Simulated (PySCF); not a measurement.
# C4H5P (SMILES P#CC1CC1) at M06-2X/6-31G(d) (density fitting with def2-universal-jkfit, spherical functions)

Aim: the vertical ionisation energy of C4H5P at M06-2X/6-31G* (density fitting with def2-universal-jkfit, spherical functions), from 2 runs. The job is set up through a Python script.

The results are computed with PySCF 2.14.0.

2 further runs of the same task are left out: 2 set aside as unsound or not needed.

## (1) The system as given

The species is C4H5P (10 atoms), meant as a singlet with charge 0. SMILES: `P#CC1CC1`. The coordinates come from a GFN2-xTB relaxation.

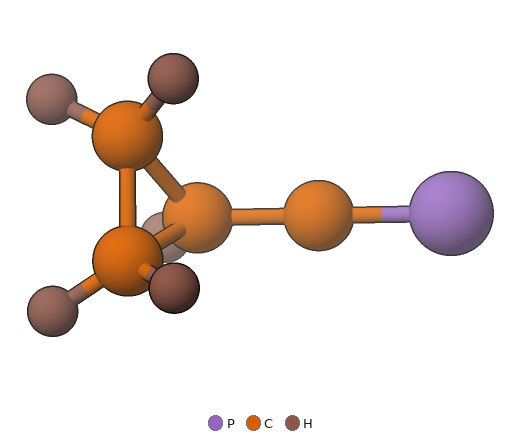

Viewed from a chosen angle; phosphorus purple, carbon orange, hydrogen brown.

## (2) The energy at M06-2X/6-31G(d) (density fitting with def2-universal-jkfit, spherical functions)

The input, input.py:

```python
# P#CC1CC1
from pyscf import gto, dft

system = gto.M(
    atom=[
    ('P', (0.693310, -1.741840, 2.522910)),
    ('C', (0.031560, -0.890750, 1.403170)),
    ('C', (-0.536670, -0.102220, 0.372040)),
    ('C', (-0.017360, -0.243380, -1.040760)),
    ('C', (0.291820, 0.991470, -0.264180)),
    ('H', (-1.599350, 0.091220, 0.486400)),
    ('H', (0.780370, -0.951480, -1.208640)),
    ('H', (-0.734640, -0.189090, -1.845640)),
    ('H', (-0.209200, 1.911720, -0.523750)),
    ('H', (1.300160, 1.124360, 0.098440)),
],
    verbose=4,
    basis='6-31g*',
    max_memory=1860,
)

myscf = dft.RKS(system)
myscf.xc = 'm06-2x'
myscf = myscf.density_fit(auxbasis='def2-universal-jkfit')
myscf.conv_tol = 1e-10
myscf.grids.level = 4
myscf.kernel()
if not myscf.converged:
    myscf = myscf.newton().run(myscf.mo_coeff, myscf.mo_occ)

e_tot = myscf.e_tot
print(f'total energy: {e_tot:.8f} hartree')
```

On the command line:

```
$ OMP_NUM_THREADS=1 python input.py
```

The program printed:

```text
PySCF version 2.14.0

[... 82 lines left out ...]
converged SCF energy = -496.592291897827
total energy: -496.59229190 hartree
```

Wall time 30 s (1 thread of Arm Neoverse V1, shared host); peak memory 0.44 GiB.

## (3) The doublet cation at the same level

The input, job.py:

```python
from pyscf import gto, dft

system = gto.M(
    atom='''
P      1.310166    -3.291601     4.767609
C      0.059640    -1.683274     2.651607
C     -1.014159    -0.193168     0.703054
C     -0.032806    -0.459922    -1.966751
C      0.551460     1.873607    -0.499228
H     -3.022333     0.172381     0.919163
H      1.474686    -1.798037    -2.283999
H     -1.388268    -0.357328    -3.487754
H     -0.395331     3.612627    -0.989744
H      2.456946     2.124732     0.186025
''',
    max_memory=1860,
    basis='6-31g*',
    spin=1,
    verbose=3,
    unit='bohr',
    charge=1,
)

mf = dft.UKS(system)
mf.xc = 'm06-2x'
mf = mf.density_fit(auxbasis='def2-universal-jkfit')
mf.conv_tol = 1e-10
mf.grids.level = 4
mf.kernel()
if not mf.converged:
    mf = mf.newton().run(mf.mo_coeff, mf.mo_occ)

e_tot = mf.e_tot
print('Final energy', e_tot)
```

On the command line:

```
$ OMP_NUM_THREADS=1 python job.py
```

The program printed:

```text
WARN: HOMO -0.277148978171715 >= LUMO -0.277148978171714

converged SCF energy = -496.26030152526  <S^2> = 0.75591895  2S+1 = 2.0059102
Final energy -496.26030152525954
```

It took 80 s on 1 thread of Arm Neoverse V1, shared host; peak memory 0.48 GiB.

## (4) Results

At M06-2X/6-31G* (density fitting with def2-universal-jkfit, spherical functions):

```
                                          quantity          value
                       singlet C4H5P: total energy  -496.59229 Eh
                      singlet C4H5P: dipole moment         2.21 D
                        singlet C4H5P: HOMO energy       -7.80 eV
                        singlet C4H5P: LUMO energy        0.14 eV
                      singlet C4H5P: HOMO–LUMO gap        7.94 eV
                      doublet cation: total energy  -496.26030 Eh
doublet cation: HOMO energy (highest over α and β)      -14.54 eV
 doublet cation: LUMO energy (lowest over α and β)      -10.13 eV
                              doublet cation: ⟨S²⟩          0.756
vertical ionisation energy (to the doublet cation)       9.034 eV
```

In words: The vertical ionisation energy comes to 9.03 eV (208 kcal/mol). The negative HOMO energy of the first species, 7.80 eV, lies 1.23 eV below that difference. Mulliken charges (singlet C4H5P) run from -0.34 on C4 to +0.21 on H6.
